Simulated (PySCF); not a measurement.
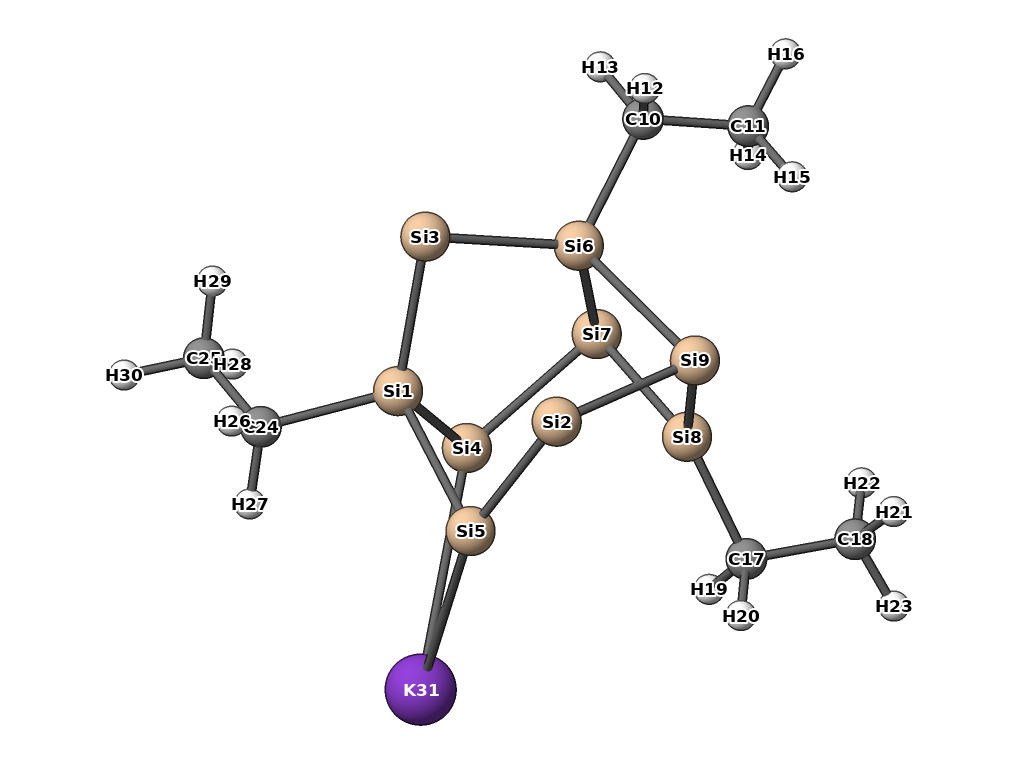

The questions are on isotropic NMR shieldings of the C atoms. Computed geometry: GFN2-xTB optimisation. No frequency run is at hand to confirm it as a minimum. Properties computed with GIAO OPBE/pcSseg-1 NMR shielding, non-relativistic, gas phase (PySCF 2.14.0).

> Which C atom is the most shielded (lowest chemical shift)?

C11, C18 (172.8 ppm).

> Which C atom is the least shielded (highest chemical shift)?

C17 (152.3 ppm).

> How wide is the range of C shifts?

20.5 ppm.

List the isotropic NMR shieldings of the C atoms.

```tsv
atom	σ (ppm)
C10	157.0
C11	172.8
C17	152.3
C18	172.8
C24	163.2
C25	159.1
```

The geometry is semi-empirical. Around K, Si such bond lengths and angles can be off by a tenth of an ångström or more and by several degrees, and values that hang on the shape move with them.

The OPBE/pcSseg-1 NMR shielding run behind this (31 atoms in its input) needed 90 s on one thread of Arm Neoverse N1, with a peak memory of 0.56 GiB. The host was shared with other jobs.
